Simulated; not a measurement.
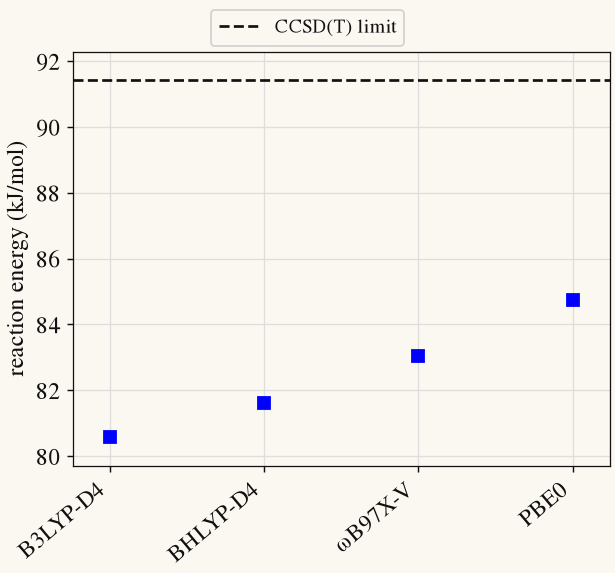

Electronic reaction energy of CH₄GeO ([CH3][Ge][OH]) [singlet] + ScH₂O₂Cl ([OH][Sc]([OH])[Cl]) → CH₄ClO₂Sc (C[O][Sc]([OH])[Cl]) + GeH₂O ([OH][GeH]) [singlet] (SMILES in brackets) at several levels (functionals in def2-TZVPP unless a basis is named), isolated molecules at PBE0-D4 triple-zeta geometries, minima by their frequencies, no zero-point or thermal terms. The line is frozen-core CCSD(T) at the basis limit (MP2 extrapolated from triple and quadruple zeta, plus CCSD(T) less MP2 in a smaller set). No dispersion term is added to PBE0. The limit lies 4.2 kJ/mol from CCSD(T)/def2-TZVPP, so the line itself is uncertain by a part of that.

What do zero-point energy and temperature add?

Zero-point change 0.3 kJ/mol; at 298.15 K and 1 bar the CCSD(T) limit plus thermal terms gives an enthalpy of reaction of 91.1 and a free energy of 88.6 kJ/mol (harmonic PBE0-D4 modes, ideal gas).

Which level comes closest to the line (CCSD(T) limit), and which misses most?

Closest PBE0 (84.7 kJ/mol), against 91.4 kJ/mol; farthest B3LYP-D4 (80.6 kJ/mol).

Caveats: no scalar relativity up to krypton; outer-core shells are correlated without core-valence functions, which makes the correlated values less sure; one conformer of each flexible molecule.
